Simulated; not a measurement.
# Sr2YbSb: what a guessed cell relaxes into, part 2 of 3

Where does this trial cell of Sr2YbSb go when cell and atoms are let free?

DFT PBE, scalar-relativistic, plane waves, PAW. Earlier steps stand in the parts before.

## Step 3: Coarse relaxation

File input.yaml:

```yaml
crystal:
  lattice:
    - [5.0034373, 0.0, 0.0]
    - [-2.50171865, 4.33310381, 0.0]
    - [0.0, 0.0, 6.40703466]
  atoms:
    - { symbol: Sr, position: [0.33333333, 0.66666667, 0.0] }
    - { symbol: Sr, position: [0.66666667, 0.33333333, 0.0] }
    - { symbol: Yb, position: [0.0, 0.0, 0.5] }
    - { symbol: Sb, position: [0.0, 0.0, 0.0] }
basis:
  ecutwfc: 420
kpoints:
  mp_grid: { grid: [6, 6, 4] }
hamiltonian:
  xc: pbe
scf:
  occupations: { method: gaussian, width: 0.1 }
  lower_state_search: "off"
output:
  forces: true
  stress: true
  eigenvalues: true
relax:
  adjacent_minimum: "off"
  f_tol: 0.04
  max_steps: 70
  cell: { stress_tol: 0.4 }
```

On the command line:

```console
$ dft run input.yaml --threads 1 --pin off --max-ram 2560MiB --backend cpu --events-out ev --progress --plain --runs-dir out
```

Output:

```text
Warning: RAYON_NUM_THREADS=1 ignored (pool sized by the plan → 1); use --threads N
Engine: dft, x86_64-unknown-linux-gnu
Pseudopotentials: kind: paw
Pseudopotential: Sr, paw, valence charge 10, recommended cutoff 420 eV (normal), Sr.paw
Pseudopotential: Yb, paw, valence charge 24, recommended cutoff 420 eV (normal), Yb.paw
Pseudopotential: Sb, paw, valence charge 15, recommended cutoff 420 eV (normal), Sb.paw
Functional definition: PBE
  parameter kappa = 0.804
  parameter beta = 0.06672455060314922
  exchange = pbe_x(kappa = kappa, mu = beta*pi^2/3)
  correlation = pbe_c(beta = beta)
Crystal: 4 atoms, lattice volume = 138.907 Å³
Basis set: ecut = 420 eV, 2691 PW (Γ), exchange–correlation on 72×72×90 points (8 copies of the dense FFT grid, shifted against one another)
Bands: 36, of which v1, the nominal top of the filled ones, is band 30 counted from 1 (29 counted from 0)
Symmetry: 24 space group operations
Space group: P6/mmm (ITA 191), of the structure as read, at distance tolerance 5.2e-5 Å
k-points: 21 of 144
Non-local potential: Sr, projectors of the file, l = 0: 3, l = 1: 2, l = 2: 2
Non-local potential: Yb, projectors of the file, l = 0: 3, l = 1: 2, l = 2: 2, l = 3: 3
Non-local potential: Sb, projectors of the file, l = 0: 2, l = 1: 2, l = 2: 2, l = 3: 2
PAW form: soft (Blöchl's): semilocal exchange-correlation on the pseudo side does not see the compensation charge
PAW one-centre angular grid: Sr, 110 points (default); XC on 64 Gauss nodes
PAW one-centre angular grid: Yb, 590 points (default); XC on 64 Gauss nodes
PAW one-centre angular grid: Sb, 590 points (default); XC on 64 Gauss nodes
Initial density: superposition of atomic densities (neutral atoms: chi_scale 0, normalization atom), corrected by the library's trained network
Initial wavefunctions: pseudopotential atomic-orbital guess
Functional: x = pbe(κ = 0.804, μ = 0.2195149727645171), c = pbe(β = 0.06672455060314922)
SCF iter   1: F=—  HF=-27365.703808 eV  |F-HF|=—  |Δ(HF+E_count)|=         —  Δρ=3.51e-3  dr2=3.28e-2  ethr=1.77e-3  ⟨swp⟩=9.9  Hψ=4285  notcnv=0
preconditioner: auto → Kerker (q_TF=auto, 2.365 Å⁻¹)  [metal: Δε(μ)=0.023 eV  Ē_g=3.424 eV  σ=0.100 eV  W_gap=0.13  n_scr=22 (ndim 8)  ℏωp=15.8 eV  f_vac=0.000  D(μ)=4.83/eV (n_scr^D=34)]
SCF iter   2: F=—  HF=-27365.698042 eV  |F-HF|=—  |Δ(HF+E_count)|=   5.77e-3  Δρ=2.01e-3  dr2=1.45e-2  ethr=5.56e-5  ⟨swp⟩=2.0  Hψ=1446  notcnv=0  defer=2
SCF iter   3: F=—  HF=-27365.694626 eV  |F-HF|=—  |Δ(HF+E_count)|=   3.42e-3  Δρ=1.16e-3  dr2=5.81e-3  ethr=2.46e-5  ⟨swp⟩=1.1  Hψ=733  notcnv=0  defer=2
SCF iter   4: F=—  HF=-27365.694071 eV  |F-HF|=—  |Δ(HF+E_count)|=   5.54e-4  Δρ=3.23e-4  dr2=7.31e-4  ethr=9.84e-6  ⟨swp⟩=2.1  Hψ=957  notcnv=0  defer=2
SCF iter   5: F=—  HF=-27365.693979 eV  |F-HF|=—  |Δ(HF+E_count)|=   9.24e-5  Δρ=1.28e-4  dr2=1.15e-4  ethr=1.24e-6  ⟨swp⟩=2.1  Hψ=975  notcnv=0  defer=2
SCF iter   6: F=—  HF=-27365.693961 eV  |F-HF|=—  |Δ(HF+E_count)|=   1.82e-5  Δρ=4.45e-5  dr2=2.71e-6  ethr=1.95e-7  ⟨swp⟩=2.0  Hψ=1084  notcnv=0  defer=2
SCF iter   7: F=—  HF=-27365.693919 eV  |F-HF|=—  |Δ(HF+E_count)|=   4.13e-5  Δρ=2.41e-5  dr2=1.65e-6  ethr=4.59e-9  ⟨swp⟩=2.6  Hψ=1499  notcnv=0  defer=2
SCF iter   8: F=—  HF=-27365.693919 eV  |F-HF|=—  |Δ(HF+E_count)|=   1.07e-7  Δρ=8.72e-6  dr2=2.26e-7  ethr=2.79e-9  ⟨swp⟩=2.3  Hψ=1226  notcnv=0  defer=2
SCF iter   9: F=-27365.693919 eV  HF=-27365.693919 eV  |F-HF|=1.65e-8  |Δ(HF+E_count)|=   6.05e-8  Δρ=3.06e-6  dr2=2.53e-8  ethr=1.69e-10  ⟨swp⟩=12.0  Hψ=4289  notcnv=0
SCF 1 converged in 9 iterations: F = -27365.693919 eV  dr2 = 2.53e-8
relax step   1: F+E_penalty+E_count = -27365.69391942 eV  Δ(F+E_penalty+E_count) = +0.000e0 eV  max|allowed force component| = 8.049e-16 eV/Å  Δτ_max = 0.0000 Å  P = +14.241 GPa  Ω = 138.907 Å³  (9 SCF iters, dr2 threshold 1.00e-7 eV, accepted)
Crystal: 4 atoms, lattice volume = 152.216 Å³
Basis set: ecut = 420 eV, 3015 PW (Γ), exchange–correlation on 72×72×90 points (8 copies of the dense FFT grid, shifted against one another)
Initial density: handed on by an earlier stage of this run
Initial wavefunctions: those handed on with the density
iter 1 solved again at ethr=5.69e-4 eV; its pass at ethr=3.10e-3 eV (dr2=3.36e-1 eV) is discarded
SCF iter   1: F=—  HF=-27367.248616 eV  |F-HF|=—  |Δ(HF+E_count)|=         —  Δρ=7.63e-3  dr2=3.35e-1  ethr=5.69e-4  ⟨swp⟩=1.8  Hψ=5659  notcnv=0
preconditioner: auto → Kerker (q_TF=auto, 2.330 Å⁻¹)  [metal: Δε(μ)=0.027 eV  Ē_g=3.377 eV  σ=0.100 eV  W_gap=0.15  n_scr=22 (ndim 8)  ℏωp=15.0 eV  f_vac=0.000  D(μ)=2.97/eV (n_scr^D=20)]
SCF iter   2: F=—  HF=-27367.208140 eV  |F-HF|=—  |Δ(HF+E_count)|=   4.05e-2  Δρ=4.39e-3  dr2=1.59e-1  ethr=5.68e-4  ⟨swp⟩=2.0  Hψ=962  notcnv=0
SCF iter   3: F=—  HF=-27367.172679 eV  |F-HF|=—  |Δ(HF+E_count)|=   3.55e-2  Δρ=1.19e-3  dr2=1.30e-2  ethr=2.70e-4  ⟨swp⟩=3.6  Hψ=1512  notcnv=0  defer=10
SCF iter   4: F=—  HF=-27367.172447 eV  |F-HF|=—  |Δ(HF+E_count)|=   2.32e-4  Δρ=1.52e-3  dr2=5.49e-3  ethr=2.20e-5  ⟨swp⟩=2.3  Hψ=1198  notcnv=0  defer=10
SCF iter   5: F=—  HF=-27367.171502 eV  |F-HF|=—  |Δ(HF+E_count)|=   9.45e-4  Δρ=8.22e-4  dr2=2.29e-3  ethr=9.31e-6  ⟨swp⟩=2.4  Hψ=1317  notcnv=0  defer=10
SCF iter   6: F=—  HF=-27367.171188 eV  |F-HF|=—  |Δ(HF+E_count)|=   3.14e-4  Δρ=1.71e-4  dr2=1.87e-4  ethr=3.88e-6  ⟨swp⟩=2.0  Hψ=1056  notcnv=0  defer=10
SCF iter   7: F=—  HF=-27367.171107 eV  |F-HF|=—  |Δ(HF+E_count)|=   8.11e-5  Δρ=7.22e-5  dr2=1.76e-5  ethr=3.18e-7  ⟨swp⟩=2.6  Hψ=1424  notcnv=0  defer=11
SCF iter   8: F=—  HF=-27367.171104 eV  |F-HF|=—  |Δ(HF+E_count)|=   2.89e-6  Δρ=2.15e-5  dr2=1.18e-6  ethr=2.97e-8  ⟨swp⟩=2.6  Hψ=1274  notcnv=0  defer=11
SCF iter   9: F=-27367.171104 eV  HF=-27367.171104 eV  |F-HF|=1.41e-7  |Δ(HF+E_count)|=   1.21e-7  Δρ=9.96e-6  dr2=2.69e-7  ethr=6.78e-10  ⟨swp⟩=14.6  Hψ=5472  notcnv=0
SCF 2 converged in 9 iterations: F = -27367.171104 eV  dr2 = 2.69e-7
relax step   2: F+E_penalty+E_count = -27367.17110416 eV  Δ(F+E_penalty+E_count) = -1.477e0 eV  max|allowed force component| = 2.128e-16 eV/Å  Δτ_max = 0.0000 Å  P = +7.727 GPa  Ω = 152.216 Å³  energy of the carried Pulay correction = -2.004e-3 eV  (9 SCF iters, dr2 threshold 4.00e-7 eV, accepted)
Crystal: 4 atoms, lattice volume = 164.179 Å³
Basis set: ecut = 420 eV, 3147 PW (Γ), exchange–correlation on 72×72×90 points (8 copies of the dense FFT grid, shifted against one another)
iter 1 solved again at ethr=3.04e-4 eV; its pass at ethr=3.10e-3 eV (dr2=1.79e-1 eV) is discarded
SCF iter   1: F=—  HF=-27368.084825 eV  |F-HF|=—  |Δ(HF+E_count)|=         —  Δρ=5.31e-3  dr2=1.79e-1  ethr=3.04e-4  ⟨swp⟩=2.0  Hψ=5883  notcnv=0
preconditioner: auto → Kerker (q_TF=auto, 2.300 Å⁻¹)  [metal: Δε(μ)=0.013 eV  Ē_g=3.194 eV  σ=0.100 eV  W_gap=0.07  n_scr=28 (ndim 8)  ℏωp=14.5 eV  f_vac=0.000  D(μ)=3.23/eV (n_scr^D=20)]
SCF iter   2: F=—  HF=-27368.061483 eV  |F-HF|=—  |Δ(HF+E_count)|=   2.33e-2  Δρ=3.32e-3  dr2=8.55e-2  ethr=3.04e-4  ⟨swp⟩=2.0  Hψ=991  notcnv=0
SCF iter   3: F=—  HF=-27368.042652 eV  |F-HF|=—  |Δ(HF+E_count)|=   1.88e-2  Δρ=9.04e-4  dr2=4.77e-3  ethr=1.45e-4  ⟨swp⟩=3.4  Hψ=1338  notcnv=0
SCF iter   4: F=—  HF=-27368.042660 eV  |F-HF|=—  |Δ(HF+E_count)|=   8.14e-6  Δρ=6.50e-4  dr2=1.59e-3  ethr=8.09e-6  ⟨swp⟩=3.0  Hψ=1497  notcnv=0
SCF iter   5: F=—  HF=-27368.042502 eV  |F-HF|=—  |Δ(HF+E_count)|=   1.57e-4  Δρ=6.29e-4  dr2=1.26e-3  ethr=2.70e-6  ⟨swp⟩=3.1  Hψ=1913  notcnv=0  defer=1
SCF iter   6: F=—  HF=-27368.042135 eV  |F-HF|=—  |Δ(HF+E_count)|=   3.68e-4  Δρ=1.63e-4  dr2=1.70e-4  ethr=2.14e-6  ⟨swp⟩=2.5  Hψ=1426  notcnv=0  defer=1
SCF iter   7: F=—  HF=-27368.042084 eV  |F-HF|=—  |Δ(HF+E_count)|=   5.04e-5  Δρ=5.50e-5  dr2=2.14e-5  ethr=2.88e-7  ⟨swp⟩=3.0  Hψ=1530  notcnv=0  defer=1
SCF iter   8: F=—  HF=-27368.042078 eV  |F-HF|=—  |Δ(HF+E_count)|=   6.69e-6  Δρ=1.79e-5  dr2=1.19e-6  ethr=3.62e-8  ⟨swp⟩=2.9  Hψ=1473  notcnv=0  defer=1
SCF iter   9: F=-27368.042078 eV  HF=-27368.042078 eV  |F-HF|=6.78e-8  |Δ(HF+E_count)|=   7.51e-8  Δρ=8.71e-6  dr2=2.30e-7  ethr=6.78e-10  ⟨swp⟩=14.5  Hψ=5300  notcnv=0
SCF 3 converged in 9 iterations: F = -27368.042078 eV  dr2 = 2.30e-7
relax step   3: F+E_penalty+E_count = -27368.04207762 eV  Δ(F+E_penalty+E_count) = -8.710e-1 eV  max|allowed force component| = 3.701e-17 eV/Å  Δτ_max = 0.0000 Å  P = +3.853 GPa  Ω = 164.179 Å³  energy of the carried Pulay correction = -3.649e-3 eV  (9 SCF iters, dr2 threshold 4.00e-7 eV, accepted)
[... 13 lines left out ...]
relax step   4: F+E_penalty+E_count = -27368.51163146 eV  Δ(F+E_penalty+E_count) = -4.696e-1 eV  max|allowed force component| = 9.252e-17 eV/Å  Δτ_max = 0.0000 Å  P = +1.678 GPa  Ω = 173.226 Å³  energy of the carried Pulay correction = -4.800e-3 eV  (8 SCF iters, dr2 threshold 4.00e-7 eV, accepted)
[... 12 lines left out ...]
relax step   5: F+E_penalty+E_count = -27368.61297510 eV  Δ(F+E_penalty+E_count) = -1.013e-1 eV  max|allowed force component| = 1.480e-16 eV/Å  Δτ_max = 0.0000 Å  P = -0.753 GPa  Ω = 189.363 Å³  energy of the carried Pulay correction = -6.722e-3 eV  (7 SCF iters, dr2 threshold 4.00e-7 eV, accepted)
[... 12 lines left out ...]
relax step   6: F+E_penalty+E_count = -27368.62871724 eV  Δ(F+E_penalty+E_count) = -1.574e-2 eV  max|allowed force component| = 1.110e-16 eV/Å  Δτ_max = 0.0000 Å  P = +0.258 GPa  Ω = 181.651 Å³  energy of the carried Pulay correction = -5.813e-3 eV  (7 SCF iters, dr2 threshold 4.00e-7 eV, accepted)
[... 12 lines left out ...]
relax step   7: F+E_penalty+E_count = -27368.63438537 eV  Δ(F+E_penalty+E_count) = -5.668e-3 eV  max|allowed force component| = 3.377e-16 eV/Å  Δτ_max = 0.0000 Å  P = +0.023 GPa  Ω = 183.284 Å³  energy of the carried Pulay correction = -6.011e-3 eV  (7 SCF iters, dr2 threshold 4.00e-7 eV, accepted)
[... 12 lines left out ...]
relax step   8: F+E_penalty+E_count = -27368.69123734 eV  Δ(F+E_penalty+E_count) = -5.685e-2 eV  max|allowed force component| = 2.914e-16 eV/Å  Δτ_max = 0.0000 Å  P = +0.561 GPa  Ω = 183.284 Å³  stress off target by 8.21e-1 GPa  SCF on the basis re-selected at this cell (its energy is not comparable with the rows above)  (7 SCF iters)
[... 12 lines left out ...]
relax step   9: F+E_penalty+E_count = -27368.70523809 eV  Δ(F+E_penalty+E_count) = -1.400e-2 eV  max|allowed force component| = 1.110e-16 eV/Å  Δτ_max = 0.0000 Å  P = +0.167 GPa  Ω = 187.402 Å³  energy of the carried Pulay correction = -4.958e-4 eV  (6 SCF iters, dr2 threshold 4.00e-7 eV, accepted)
Basis set: ecut = 420 eV, 3637 PW (Γ), exchange–correlation on 90×90×80 points (8 copies of the dense FFT grid, shifted against one another)
iter 1 solved again at ethr=3.38e-6 eV; its pass at ethr=3.10e-3 eV (dr2=1.99e-3 eV) is discarded
SCF iter   1: F=—  HF=-27368.705702 eV  |F-HF|=—  |Δ(HF+E_count)|=         —  Δρ=1.77e-5  dr2=1.39e-7  ethr=3.38e-6  ⟨swp⟩=3.2  Hψ=6328  notcnv=0
eigensolver tolerance schedule: the retry pair's looser diagonalisation over-reported the residual by 14307.99 of it (diagonalisation noise at an unbounded share of the residual, at the tolerance the schedule requests for it); recorded, not acted on — ethr = c·dr2/N_el stays at c = 1.0e-1
preconditioner: auto → Kerker (q_TF=auto, 2.250 Å⁻¹)  [metal: Δε(μ)=0.030 eV  Ē_g=2.903 eV  σ=0.100 eV  W_gap=0.17  n_scr=28 (ndim 8)  ℏωp=13.6 eV  f_vac=0.000  D(μ)=3.58/eV (n_scr^D=20)]
SCF iter   2: F=—  HF=-27368.705737 eV  |F-HF|=—  |Δ(HF+E_count)|=   3.54e-5  Δρ=1.30e-5  dr2=1.77e-7  ethr=2.36e-10  ⟨swp⟩=4.7  Hψ=2696  notcnv=0
SCF iter   3: F=—  HF=-27368.705737 eV  |F-HF|=—  |Δ(HF+E_count)|=   3.35e-8  Δρ=3.49e-6  dr2=2.60e-8  ethr=2.36e-10  ⟨swp⟩=2.0  Hψ=1311  notcnv=0
SCF iter   4: F=—  HF=-27368.705737 eV  |F-HF|=—  |Δ(HF+E_count)|=   1.17e-9  Δρ=9.84e-7  dr2=3.61e-9  ethr=4.42e-11  ⟨swp⟩=2.0  Hψ=1315  notcnv=0
iter 5 did not close the SCF: its close was put off for the readings that it lacked (scf_convergence_deferred on its scf_iter line)
SCF iter   5: F=-27368.705737 eV  HF=-27368.705737 eV  |F-HF|=2.00e-10  |Δ(HF+E_count)|=   1.27e-9  Δρ=5.59e-7  dr2=9.72e-10  ethr=6.11e-12  ⟨swp⟩=2.1  Hψ=1156  notcnv=0
SCF iter   6: F=-27368.705737 eV  HF=-27368.705737 eV  |F-HF|=4.37e-11  |Δ(HF+E_count)|=  3.06e-10  Δρ=1.81e-7  dr2=1.04e-10  ethr=1.65e-12  ⟨swp⟩=5.4  Hψ=3970  notcnv=0
SCF 10 converged in 6 iterations: F = -27368.705737 eV  dr2 = 1.04e-10
relax step  10: F+E_penalty+E_count = -27368.70573710 eV  Δ(F+E_penalty+E_count) = -4.990e-4 eV  max|allowed force component| = 1.850e-17 eV/Å  Δτ_max = 0.0000 Å  P = +0.168 GPa  Ω = 187.402 Å³  stress off target by 2.38e-1 GPa  SCF on the basis re-selected at this cell (its energy is not comparable with the rows above)  (6 SCF iters)
basis re-selected at this cell: Δ(F+E_penalty+E_count) = -4.990e-4 eV, ΔP = +0.000 GPa vs the last step (what re-selecting the basis moved, of the pressure what is left beyond the Pulay correction that the steps carried, after the strain that the cell walked since its last selection, with what the two solves' SCF thresholds leave and, on support functions, any second-order correction that the steps lacked; it is no measure of the basis error at this ecutwfc). The dense FFT grid was sized anew with the basis: this SCF ran on 45×45×40 points, the steps before it on 40×40×40, so part of this shift can come from that change (see relax.cell in the input reference). This SCF's stress stands 2.38e-1 GPa from its target on what of the cell is left free (relax.cell.stress_tol is 4.00e-1 GPa) and its largest allowed force component is 1.85e-17 eV/Å (relax.f_tol is 4.00e-2 eV/Å): within both
SCF converged after 6 iterations
Free energy (F): -27368.705737 eV
Harris-Foulkes:  -27368.705737 eV  (|F-HF|=4.37e-11)
Internal energy: -27368.687863 eV  (E = F + TS)
E sigma→0 (E₀):  -27368.696800 eV
Entropy (-TS):   -0.017875 eV (-4.469 meV/atom)
Fermi energy:    6.435405 eV
--- Per-component energies (eV) ---
  E_band       = -572.682219
  E_kinetic    = 1045.388238
  E_local      = -11669.018200  (includes V_loc(G=0)·N_el)
  E_nonlocal   = 1325.507304
  E_hartree    = 4906.156035
  E_xc         = -644.196961
  E_vxc        = -618.251156  (∫ρ·V_xc dr)
  E_paw        = -17324.555261  (= ΣΔE_a)
  E_vpaw       = -468.619971  (= ΣTr[D̂ρ^β])
  E_aug_tail   = -0.000001  (compensation charges beyond the density's cutoff)
  E_ewald      = -5007.969018
  E_smearing   = -0.017875  (= −TS)
  E_closure    = 0.000000  (closes the sum)
  Σ components = -27368.705737   (vs F -27368.705737, Δ=0.00e0)
--- Forces (eV/Å), atoms counted from 1 ---
  atom   1  Sr     0.00000000     0.00000000     0.00000000
  atom   2  Sr     0.00000000    -0.00000000     0.00000000
  atom   3  Yb     0.00000000     0.00000000     0.00000000
  atom   4  Sb     0.00000000     0.00000000     0.00000000
  max |Σ_I F_I| component: 1.85e-17 eV/Å
--- Stress (GPa, compression-positive) ---
        0.237523      -0.000000       0.000000
       -0.000000       0.237523       0.000000
        0.000000       0.000000       0.028043
  P = ⅓ Tr σ = 0.1677 GPa (1.677 kbar)
--- Band table (eV; the first three rows and the last of 21) ---
  k-point 0: bands = ["-45.3557", "-30.4699", "-30.3792", "-22.2952", "-22.2836", "-22.2836", "-22.2647", "-22.2647", "-17.8078", "-17.8003", "-17.8003", "-12.6984", "-12.6984", "-12.4330", "-12.3143", "-12.2666", "-12.2666", "-3.1894", "3.7689", "3.7689", "4.4235", "4.5099", "6.0935", "6.0996", "6.0996", "6.1109", "6.1109", "6.1407", "6.1520", "6.9407", "7.5514", "7.5514", "7.8720", "7.8720", "7.9506", "7.9506"]
  k-point 1: bands = ["-45.3556", "-30.4699", "-30.3792", "-22.3009", "-22.2836", "-22.2836", "-22.2649", "-22.2649", "-17.7998", "-17.7998", "-17.7997", "-12.6983", "-12.6983", "-12.4343", "-12.3149", "-12.2666", "-12.2666", "-3.0493", "3.3804", "3.7102", "3.7102", "5.1065", "6.0285", "6.0887", "6.0887", "6.1017", "6.1017", "6.1426", "6.1520", "7.1784", "7.2474", "7.2474", "8.0971", "8.0971", "8.1233", "8.1233"]
  k-point 2: bands = ["-45.3556", "-30.4699", "-30.3792", "-22.3066", "-22.2836", "-22.2836", "-22.2650", "-22.2650", "-17.7992", "-17.7992", "-17.7915", "-12.6982", "-12.6982", "-12.4356", "-12.3156", "-12.2666", "-12.2666", "-2.8936", "2.7268", "3.6543", "3.6543", "5.8531", "6.0482", "6.0710", "6.0710", "6.1042", "6.1042", "6.1443", "6.1521", "6.3919", "7.0607", "7.0607", "8.1479", "8.1479", "8.4103", "8.4103"]
  k-point 20: bands = ["-45.3556", "-30.4248", "-30.4248", "-22.3070", "-22.2832", "-22.2832", "-22.2651", "-22.2651", "-17.7996", "-17.7996", "-17.7917", "-12.7741", "-12.4879", "-12.4879", "-12.3754", "-12.3754", "-12.1957", "-2.6889", "2.8427", "3.4594", "3.4594", "6.0565", "6.0565", "6.0677", "6.0967", "6.0967", "6.1437", "6.1494", "6.2430", "6.2430", "7.0684", "7.0684", "7.1555", "7.4258", "8.8172", "8.8172"]
--- Relaxed structure (8 steps of the walk, 8 accepted, 2 SCFs on fresh bases) ---
  F+E_penalty+E_count = -27368.70573710 eV   max|allowed force component| = 1.850e-17 eV/Å   (the final SCF, on the basis selected at the relaxed cell)
  cell:  # Å, volume = 187.4024 Å³
    - [6.0278862120468775, 0.0, 0.0]
    - [-3.0139431060234387, 5.220302590754547, 0.0]
    - [0.0, 0.0, 5.955447289405922]
  atoms:
    - { symbol: Sr, position: [0.3333333333333333, 0.6666666666666666, 0.0] }
    - { symbol: Sr, position: [0.6666666666666667, 0.3333333333333333, 0.0] }
    - { symbol: Yb, position: [4.279948524897933e-34, -3.336410533071987e-35, 0.5] }
    - { symbol: Sb, position: [-3.127804930753901e-34, -1.8432727749929372e-35, 0.0] }
```

Wall time 54 s (1 thread of Intel Xeon 6975P-C (Granite Rapids), shared host); peak memory 0.53 GiB.

The steps of the relaxation:

```csv
step,E - E(step 1) (eV/cell),largest force component (eV/Å),pressure (GPa),volume (Å³)
1,0.0000,0.0000,14.24,138.91
2,-1.4772,0.0000,7.73,152.22
3,-2.3482,0.0000,3.85,164.18
4,-2.8177,0.0000,1.68,173.23
5,-2.9191,0.0000,-0.75,189.36
6,-2.9348,0.0000,0.26,181.65
7,-2.9405,0.0000,0.02,183.28
8,-2.9973,0.0000,0.56,183.28
9,-3.0113,0.0000,0.17,187.40
10,-3.0118,0.0000,0.17,187.40
```

Step 1 is the start. Steps 8, 10 each repeat the geometry before them on a plane-wave basis chosen anew, so the energy can jump there without any move.

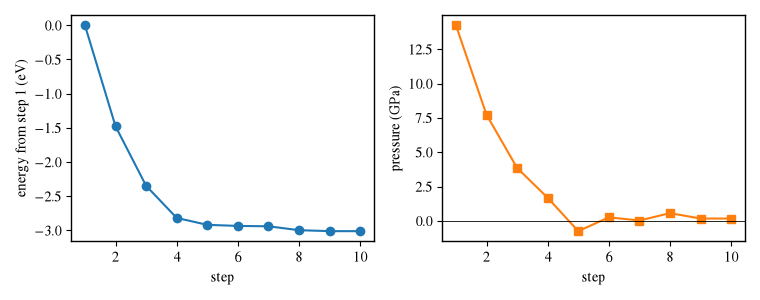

Energy and pressure along the relaxation.

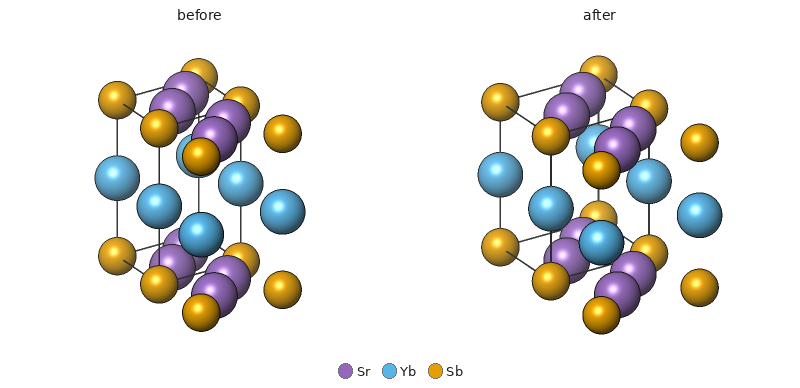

The structure before (left) and after (right) the relaxation, drawn at the same scale.

|  | before | after | change |
| --- | --- | --- | --- |
| a (Å) | 5.003 | 6.028 | +20.5 % |
| b (Å) | 5.003 | 6.028 | +20.5 % |
| c (Å) | 6.407 | 5.955 | -7.0 % |
| volume (Å³/atom) | 34.73 | 46.85 | +34.9 % |
| shortest distance (Å) | 2.889 | 2.978 | +3.1 % |
| space group (0.01 Å) | P6/mmm | P6/mmm | same |

The run keeps the 24 symmetry operations of the start, so it could not have lowered the symmetry.

(Continued in part 3 of 3.)
